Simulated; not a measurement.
Molecular dynamics of CH4Cl2Si (part 1 of 3)

System: CH4Cl2Si.
Method: RKS PBE-D4/STO-3G.

It belongs to a series of runs on one base structure; here: dynamics from the last frame of an earlier run. Figures and captions count atoms from 1; the log counts them from 0 in places.

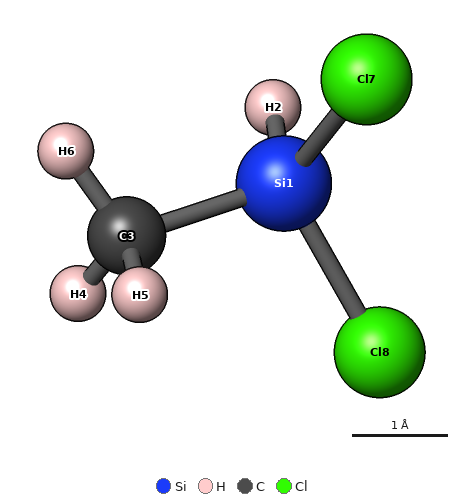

Figure 1. The input geometry (ball-and-stick view, seen at a tilt; atoms are numbered from 1 in the order of the input).

Input file:
```yaml
crystal:
  periodic: [false, false, false]
  atoms:
    - { symbol: Si, position_ang: [-0.0782, -0.021534, 0.03826] }
    - { symbol: H, position_ang: [-0.132834, -0.261209, 1.47851] }
    - { symbol: C, position_ang: [1.670527, 0.032715, -0.668719] }
    - { symbol: H, position_ang: [2.152607, -0.888378, -0.521538] }
    - { symbol: H, position_ang: [1.670051, 0.251299, -1.824446] }
    - { symbol: H, position_ang: [2.267967, 0.804334, -0.131934] }
    - { symbol: Cl, position_ang: [-0.862615, 1.860226, -0.461695] }
    - { symbol: Cl, position_ang: [-1.015219, -1.657072, -0.903132] }
basis:
  gaussian: { orbitals: STO-3G }
hamiltonian:
  xc: pbe
  dispersion: d4
md:
  timestep: 0.5
  n_steps: 166
  ensemble: nvt_nose_hoover
  temperature: 100.0
  initial_velocities: maxwell_boltzmann
  seed: 503037
  masses: [{ species: H, mass: 2.014 }]
```

Hardware: 1 thread of Arm Neoverse V1, 24 GiB of memory available, shared host.

Launch command:
```bash
dft run input.yaml --threads 1 --pin off --max-ram 2048MiB --backend cpu --events-out ev --progress --plain --runs-dir out
```

What the program printed:
```
Engine: dft, aarch64-unknown-linux-gnu
Functional definition: PBE
  parameter kappa = 0.804
  parameter beta = 0.06672455060314922
  exchange = pbe_x(kappa = kappa, mu = beta*pi^2/3)
  correlation = pbe_c(beta = beta)
463 factors; integrals over basis functions are off by at most 1.1e-5 eV
mean field evaluation 1: about -33630.7919 eV, gradient 2.9e1 eV
mean field evaluation 2: about -33628.5374 eV, gradient 3.8e1 eV
mean field evaluation 4: about -33634.2338 eV, gradient 8.0e-1 eV
mean field evaluation 8: about -33634.1907 eV, gradient 5.4e-3 eV
mean field -33634.19066897 eV, -1236.0337090112 hartree, gradient 1.7e-5 eV, S^2 0.000000; 0 other end points of the search recorded, 0 dependent functions left out
the calculation of the forces begins
reference -33634.19069107 eV, -1236.0337098237 hartree; 29, 29 occupied and 7, 7 virtual orbitals, 463 factors
md step     0: t =     0.00 fs  T =   100.0 K  F+E_penalty+E_count = -33634.39587414 eV  E_kin = 0.077556 eV  conserved = -33634.31831814 eV  (20 SCF iters)
these checks for a lower state are left out or cut short: starts, cluster_reference, orbital_swaps, neighbouring_geometries, increment
463 factors; integrals over basis functions are off by at most 1.1e-5 eV
mean field evaluation 16: about -33634.1820 eV, gradient 9.3e-5 eV
mean field -33634.18202649 eV, -1236.0333914059 hartree, gradient 8.3e-5 eV, S^2 0.000000; 0 other end points of the search recorded, 0 dependent functions left out
the calculation of the forces begins
reference -33634.18204859 eV, -1236.0333922181 hartree; 29, 29 occupied and 7, 7 virtual orbitals, 463 factors
md step     1: t =     0.50 fs  T =    89.0 K  F+E_penalty+E_count = -33634.38723792 eV  E_kin = 0.069033 eV  conserved = -33634.31820518 eV  (15 SCF iters)
[... from here on the SCF iterations and repeated set-up lines of each step are left out, up to the last step ...]
md step     2: t =     1.00 fs  T =    96.5 K  F+E_penalty+E_count = -33634.39317485 eV  E_kin = 0.074869 eV  conserved = -33634.31830610 eV  (15 SCF iters)
md step     3: t =     1.50 fs  T =   120.7 K  F+E_penalty+E_count = -33634.41215714 eV  E_kin = 0.093574 eV  conserved = -33634.31858395 eV  (18 SCF iters)
md step     4: t =     2.00 fs  T =   155.9 K  F+E_penalty+E_count = -33634.43986182 eV  E_kin = 0.120902 eV  conserved = -33634.31895969 eV  (18 SCF iters)
md step     5: t =     2.50 fs  T =   194.7 K  F+E_penalty+E_count = -33634.47038046 eV  E_kin = 0.151028 eV  conserved = -33634.31934846 eV  (18 SCF iters)
md step     6: t =     3.00 fs  T =   229.3 K  F+E_penalty+E_count = -33634.49756015 eV  E_kin = 0.177858 eV  conserved = -33634.31968441 eV  (18 SCF iters)
md step     7: t =     3.50 fs  T =   252.9 K  F+E_penalty+E_count = -33634.51607372 eV  E_kin = 0.196102 eV  conserved = -33634.31992689 eV  (22 SCF iters)
md step     8: t =     4.00 fs  T =   260.5 K  F+E_penalty+E_count = -33634.52213729 eV  E_kin = 0.202004 eV  conserved = -33634.32004431 eV  (22 SCF iters)
md step     9: t =     4.50 fs  T =   250.0 K  F+E_penalty+E_count = -33634.51406378 eV  E_kin = 0.193914 eV  conserved = -33634.32000171 eV  (23 SCF iters)
md step    10: t =     5.00 fs  T =   222.8 K  F+E_penalty+E_count = -33634.49280235 eV  E_kin = 0.172817 eV  conserved = -33634.31976924 eV  (24 SCF iters)
md step    11: t =     5.50 fs  T =   184.0 K  F+E_penalty+E_count = -33634.46232573 eV  E_kin = 0.142688 eV  conserved = -33634.31935280 eV  (18 SCF iters)
md step    12: t =     6.00 fs  T =   142.2 K  F+E_penalty+E_count = -33634.42942042 eV  E_kin = 0.110247 eV  conserved = -33634.31882850 eV  (18 SCF iters)
md step    13: t =     6.50 fs  T =   107.9 K  F+E_penalty+E_count = -33634.40241888 eV  E_kin = 0.083681 eV  conserved = -33634.31834458 eV  (18 SCF iters)
md step    14: t =     7.00 fs  T =    90.7 K  F+E_penalty+E_count = -33634.38888441 eV  E_kin = 0.070380 eV  conserved = -33634.31807263 eV  (18 SCF iters)
md step    15: t =     7.50 fs  T =    96.0 K  F+E_penalty+E_count = -33634.39300886 eV  E_kin = 0.074418 eV  conserved = -33634.31812332 eV  (18 SCF iters)
md step    16: t =     8.00 fs  T =   122.4 K  F+E_penalty+E_count = -33634.41395796 eV  E_kin = 0.094964 eV  conserved = -33634.31848402 eV  (18 SCF iters)
md step    17: t =     8.50 fs  T =   163.1 K  F+E_penalty+E_count = -33634.44606548 eV  E_kin = 0.126474 eV  conserved = -33634.31902502 eV  (18 SCF iters)
md step    18: t =     9.00 fs  T =   207.0 K  F+E_penalty+E_count = -33634.48078462 eV  E_kin = 0.160569 eV  conserved = -33634.31957079 eV  (18 SCF iters)
md step    19: t =     9.50 fs  T =   243.3 K  F+E_penalty+E_count = -33634.50939504 eV  E_kin = 0.188673 eV  conserved = -33634.31997251 eV  (23 SCF iters)
md step    20: t =    10.00 fs  T =   263.4 K  F+E_penalty+E_count = -33634.52533596 eV  E_kin = 0.204303 eV  conserved = -33634.32015169 eV  (21 SCF iters)
md step    21: t =    10.50 fs  T =   263.5 K  F+E_penalty+E_count = -33634.52551366 eV  E_kin = 0.204383 eV  conserved = -33634.32009677 eV  (23 SCF iters)
md step    22: t =    11.00 fs  T =   244.4 K  F+E_penalty+E_count = -33634.51056581 eV  E_kin = 0.189527 eV  conserved = -33634.31984162 eV  (24 SCF iters)
md step    23: t =    11.50 fs  T =   210.9 K  F+E_penalty+E_count = -33634.48436797 eV  E_kin = 0.163564 eV  conserved = -33634.31944787 eV  (24 SCF iters)
md step    24: t =    12.00 fs  T =   170.9 K  F+E_penalty+E_count = -33634.45305343 eV  E_kin = 0.132559 eV  conserved = -33634.31899718 eV  (18 SCF iters)
md step    25: t =    12.50 fs  T =   133.5 K  F+E_penalty+E_count = -33634.42369871 eV  E_kin = 0.103501 eV  conserved = -33634.31858357 eV  (18 SCF iters)
md step    26: t =    13.00 fs  T =   106.8 K  F+E_penalty+E_count = -33634.40281409 eV  E_kin = 0.082807 eV  conserved = -33634.31829875 eV  (18 SCF iters)
md step    27: t =    13.50 fs  T =    96.6 K  F+E_penalty+E_count = -33634.39489689 eV  E_kin = 0.074902 eV  conserved = -33634.31820625 eV  (18 SCF iters)
md step    28: t =    14.00 fs  T =   104.8 K  F+E_penalty+E_count = -33634.40144026 eV  E_kin = 0.081254 eV  conserved = -33634.31831814 eV  (18 SCF iters)
md step    29: t =    14.50 fs  T =   129.2 K  F+E_penalty+E_count = -33634.42073921 eV  E_kin = 0.100188 eV  conserved = -33634.31859087 eV  (18 SCF iters)
md step    30: t =    15.00 fs  T =   164.4 K  F+E_penalty+E_count = -33634.44854891 eV  E_kin = 0.127524 eV  conserved = -33634.31894615 eV  (19 SCF iters)
md step    31: t =    15.50 fs  T =   203.4 K  F+E_penalty+E_count = -33634.47928671 eV  E_kin = 0.157751 eV  conserved = -33634.31930459 eV  (18 SCF iters)
md step    32: t =    16.00 fs  T =   238.9 K  F+E_penalty+E_count = -33634.50728099 eV  E_kin = 0.185247 eV  conserved = -33634.31961037 eV  (18 SCF iters)
md step    33: t =    16.50 fs  T =   264.6 K  F+E_penalty+E_count = -33634.52768762 eV  E_kin = 0.205195 eV  conserved = -33634.31983602 eV  (23 SCF iters)
md step    34: t =    17.00 fs  T =   276.1 K  F+E_penalty+E_count = -33634.53699887 eV  E_kin = 0.214110 eV  conserved = -33634.31996524 eV  (23 SCF iters)
md step    35: t =    17.50 fs  T =   271.0 K  F+E_penalty+E_count = -33634.53335896 eV  E_kin = 0.210171 eV  conserved = -33634.31997485 eV  (22 SCF iters)
md step    36: t =    18.00 fs  T =   249.6 K  F+E_penalty+E_count = -33634.51694067 eV  E_kin = 0.193605 eV  conserved = -33634.31983132 eV  (22 SCF iters)
md step    37: t =    18.50 fs  T =   215.5 K  F+E_penalty+E_count = -33634.49041290 eV  E_kin = 0.167121 eV  conserved = -33634.31951253 eV  (22 SCF iters)
md step    38: t =    19.00 fs  T =   175.5 K  F+E_penalty+E_count = -33634.45916137 eV  E_kin = 0.136093 eV  conserved = -33634.31904943 eV  (17 SCF iters)
md step    39: t =    19.50 fs  T =   139.2 K  F+E_penalty+E_count = -33634.43068839 eV  E_kin = 0.107920 eV  conserved = -33634.31855194 eV  (17 SCF iters)
md step    40: t =    20.00 fs  T =   116.4 K  F+E_penalty+E_count = -33634.41284537 eV  E_kin = 0.090277 eV  conserved = -33634.31818922 eV  (18 SCF iters)
md step    41: t =    20.50 fs  T =   114.3 K  F+E_penalty+E_count = -33634.41124864 eV  E_kin = 0.088608 eV  conserved = -33634.31811364 eV  (19 SCF iters)
md step    42: t =    21.00 fs  T =   134.0 K  F+E_penalty+E_count = -33634.42700492 eV  E_kin = 0.103944 eV  conserved = -33634.31837403 eV  (20 SCF iters)
md step    43: t =    21.50 fs  T =   170.5 K  F+E_penalty+E_count = -33634.45600314 eV  E_kin = 0.132234 eV  conserved = -33634.31888300 eV  (18 SCF iters)
md step    44: t =    22.00 fs  T =   213.6 K  F+E_penalty+E_count = -33634.49024168 eV  E_kin = 0.165636 eV  conserved = -33634.31946318 eV  (18 SCF iters)
md step    45: t =    22.50 fs  T =   251.6 K  F+E_penalty+E_count = -33634.52051913 eV  E_kin = 0.195121 eV  conserved = -33634.31993541 eV  (23 SCF iters)
md step    46: t =    23.00 fs  T =   274.9 K  F+E_penalty+E_count = -33634.53920925 eV  E_kin = 0.213183 eV  conserved = -33634.32018454 eV  (23 SCF iters)
md step    47: t =    23.50 fs  T =   278.1 K  F+E_penalty+E_count = -33634.54211041 eV  E_kin = 0.215675 eV  conserved = -33634.32017732 eV  (23 SCF iters)
md step    48: t =    24.00 fs  T =   261.0 K  F+E_penalty+E_count = -33634.52904869 eV  E_kin = 0.202420 eV  conserved = -33634.31994525 eV  (23 SCF iters)
md step    49: t =    24.50 fs  T =   228.0 K  F+E_penalty+E_count = -33634.50344638 eV  E_kin = 0.176804 eV  conserved = -33634.31955909 eV  (23 SCF iters)
md step    50: t =    25.00 fs  T =   186.6 K  F+E_penalty+E_count = -33634.47122909 eV  E_kin = 0.144686 eV  conserved = -33634.31910935 eV  (18 SCF iters)
md step    51: t =    25.50 fs  T =   145.7 K  F+E_penalty+E_count = -33634.43938689 eV  E_kin = 0.112974 eV  conserved = -33634.31869248 eV  (18 SCF iters)
md step    52: t =    26.00 fs  T =   113.6 K  F+E_penalty+E_count = -33634.41444051 eV  E_kin = 0.088101 eV  conserved = -33634.31839349 eV  (17 SCF iters)
md step    53: t =    26.50 fs  T =    96.3 K  F+E_penalty+E_count = -33634.40109068 eV  E_kin = 0.074693 eV  conserved = -33634.31826710 eV  (16 SCF iters)
md step    54: t =    27.00 fs  T =    96.4 K  F+E_penalty+E_count = -33634.40135174 eV  E_kin = 0.074730 eV  conserved = -33634.31832231 eV  (15 SCF iters)
md step    55: t =    27.50 fs  T =   112.7 K  F+E_penalty+E_count = -33634.41438982 eV  E_kin = 0.087382 eV  conserved = -33634.31852483 eV  (15 SCF iters)
md step    56: t =    28.00 fs  T =   141.2 K  F+E_penalty+E_count = -33634.43704442 eV  E_kin = 0.109525 eV  conserved = -33634.31881332 eV  (19 SCF iters)
md step    57: t =    28.50 fs  T =   176.2 K  F+E_penalty+E_count = -33634.46476880 eV  E_kin = 0.136653 eV  conserved = -33634.31912628 eV  (18 SCF iters)
md step    58: t =    29.00 fs  T =   211.3 K  F+E_penalty+E_count = -33634.49260126 eV  E_kin = 0.163840 eV  conserved = -33634.31942092 eV  (18 SCF iters)
md step    59: t =    29.50 fs  T =   240.4 K  F+E_penalty+E_count = -33634.51588481 eV  E_kin = 0.186451 eV  conserved = -33634.31967376 eV  (18 SCF iters)
md step    60: t =    30.00 fs  T =   258.6 K  F+E_penalty+E_count = -33634.53069720 eV  E_kin = 0.200591 eV  conserved = -33634.31986881 eV  (22 SCF iters)
md step    61: t =    30.50 fs  T =   262.3 K  F+E_penalty+E_count = -33634.53416486 eV  E_kin = 0.203433 eV  conserved = -33634.31997983 eV  (22 SCF iters)
md step    62: t =    31.00 fs  T =   249.7 K  F+E_penalty+E_count = -33634.52490449 eV  E_kin = 0.193668 eV  conserved = -33634.31996276 eV  (22 SCF iters)
md step    63: t =    31.50 fs  T =   222.0 K  F+E_penalty+E_count = -33634.50368220 eV  E_kin = 0.172145 eV  conserved = -33634.31976925 eV  (21 SCF iters)
md step    64: t =    32.00 fs  T =   183.7 K  F+E_penalty+E_count = -33634.47406314 eV  E_kin = 0.142475 eV  conserved = -33634.31938489 eV  (17 SCF iters)
md step    65: t =    32.50 fs  T =   143.2 K  F+E_penalty+E_count = -33634.44249915 eV  E_kin = 0.111068 eV  conserved = -33634.31887072 eV  (17 SCF iters)
md step    66: t =    33.00 fs  T =   110.9 K  F+E_penalty+E_count = -33634.41726377 eV  E_kin = 0.086047 eV  conserved = -33634.31837690 eV  (17 SCF iters)
md step    67: t =    33.50 fs  T =    96.6 K  F+E_penalty+E_count = -33634.40610062 eV  E_kin = 0.074936 eV  conserved = -33634.31809559 eV  (15 SCF iters)
md step    68: t =    34.00 fs  T =   105.6 K  F+E_penalty+E_count = -33634.41332551 eV  E_kin = 0.081869 eV  conserved = -33634.31816442 eV  (17 SCF iters)
md step    69: t =    34.50 fs  T =   136.2 K  F+E_penalty+E_count = -33634.43780274 eV  E_kin = 0.105660 eV  conserved = -33634.31858231 eV  (18 SCF iters)
md step    70: t =    35.00 fs  T =   180.4 K  F+E_penalty+E_count = -33634.47300058 eV  E_kin = 0.139883 eV  conserved = -33634.31920348 eV  (18 SCF iters)
md step    71: t =    35.50 fs  T =   225.7 K  F+E_penalty+E_count = -33634.50920080 eV  E_kin = 0.175012 eV  conserved = -33634.31981436 eV  (18 SCF iters)
md step    72: t =    36.00 fs  T =   259.9 K  F+E_penalty+E_count = -33634.53675214 eV  E_kin = 0.201583 eV  conserved = -33634.32023217 eV  (24 SCF iters)
md step    73: t =    36.50 fs  T =   274.6 K  F+E_penalty+E_count = -33634.54891529 eV  E_kin = 0.212980 eV  conserved = -33634.32036300 eV  (23 SCF iters)
md step    74: t =    37.00 fs  T =   266.8 K  F+E_penalty+E_count = -33634.54338746 eV  E_kin = 0.206945 eV  conserved = -33634.32020703 eV  (22 SCF iters)
md step    75: t =    37.50 fs  T =   239.4 K  F+E_penalty+E_count = -33634.52237223 eV  E_kin = 0.185667 eV  conserved = -33634.31983346 eV  (23 SCF iters)
md step    76: t =    38.00 fs  T =   199.5 K  F+E_penalty+E_count = -33634.49154176 eV  E_kin = 0.154757 eV  conserved = -33634.31934950 eV  (18 SCF iters)
md step    77: t =    38.50 fs  T =   156.8 K  F+E_penalty+E_count = -33634.45836189 eV  E_kin = 0.121588 eV  conserved = -33634.31887461 eV  (18 SCF iters)
md step    78: t =    39.00 fs  T =   120.5 K  F+E_penalty+E_count = -33634.43021527 eV  E_kin = 0.093437 eV  conserved = -33634.31851382 eV  (18 SCF iters)
md step    79: t =    39.50 fs  T =    97.8 K  F+E_penalty+E_count = -33634.41274226 eV  E_kin = 0.075855 eV  conserved = -33634.31833421 eV  (18 SCF iters)
md step    80: t =    40.00 fs  T =    92.3 K  F+E_penalty+E_count = -33634.40877676 eV  E_kin = 0.071622 eV  conserved = -33634.31834944 eV  (18 SCF iters)
md step    81: t =    40.50 fs  T =   103.8 K  F+E_penalty+E_count = -33634.41810972 eV  E_kin = 0.080523 eV  conserved = -33634.31852253 eV  (18 SCF iters)
md step    82: t =    41.00 fs  T =   128.8 K  F+E_penalty+E_count = -33634.43803581 eV  E_kin = 0.099876 eV  conserved = -33634.31878744 eV  (18 SCF iters)
md step    83: t =    41.50 fs  T =   161.8 K  F+E_penalty+E_count = -33634.46436140 eV  E_kin = 0.125523 eV  conserved = -33634.31907805 eV  (18 SCF iters)
md step    84: t =    42.00 fs  T =   197.1 K  F+E_penalty+E_count = -33634.49244115 eV  E_kin = 0.152849 eV  conserved = -33634.31934926 eV  (18 SCF iters)
md step    85: t =    42.50 fs  T =   228.9 K  F+E_penalty+E_count = -33634.51792143 eV  E_kin = 0.177516 eV  conserved = -33634.31958131 eV  (19 SCF iters)
md step    86: t =    43.00 fs  T =   252.5 K  F+E_penalty+E_count = -33634.53711443 eV  E_kin = 0.195852 eV  conserved = -33634.31976866 eV  (21 SCF iters)
md step    87: t =    43.50 fs  T =   264.4 K  F+E_penalty+E_count = -33634.54715662 eV  E_kin = 0.205028 eV  conserved = -33634.31990118 eV  (23 SCF iters)
md step    88: t =    44.00 fs  T =   262.1 K  F+E_penalty+E_count = -33634.54621233 eV  E_kin = 0.203269 eV  conserved = -33634.31995131 eV  (24 SCF iters)
md step    89: t =    44.50 fs  T =   245.4 K  F+E_penalty+E_count = -33634.53390762 eV  E_kin = 0.190288 eV  conserved = -33634.31987509 eV  (23 SCF iters)
md step    90: t =    45.00 fs  T =   216.5 K  F+E_penalty+E_count = -33634.51195572 eV  E_kin = 0.167878 eV  conserved = -33634.31963505 eV  (23 SCF iters)
md step    91: t =    45.50 fs  T =   180.9 K  F+E_penalty+E_count = -33634.48462652 eV  E_kin = 0.140335 eV  conserved = -33634.31923805 eV  (18 SCF iters)
md step    92: t =    46.00 fs  T =   147.2 K  F+E_penalty+E_count = -33634.45850880 eV  E_kin = 0.114179 eV  conserved = -33634.31876752 eV  (18 SCF iters)
md step    93: t =    46.50 fs  T =   124.8 K  F+E_penalty+E_count = -33634.44113120 eV  E_kin = 0.096766 eV  conserved = -33634.31837802 eV  (18 SCF iters)
md step    94: t =    47.00 fs  T =   121.2 K  F+E_penalty+E_count = -33634.43857591 eV  E_kin = 0.093968 eV  conserved = -33634.31823584 eV  (18 SCF iters)
md step    95: t =    47.50 fs  T =   139.0 K  F+E_penalty+E_count = -33634.45299613 eV  E_kin = 0.107786 eV  conserved = -33634.31842882 eV  (18 SCF iters)
```

Timing: the PBE-D4/STO-3G dynamics run behind this (8 atoms in its input) took 4.1 min of wall time on one thread of Arm Neoverse V1. The machine was shared, so the time is rough. The program was a development build.
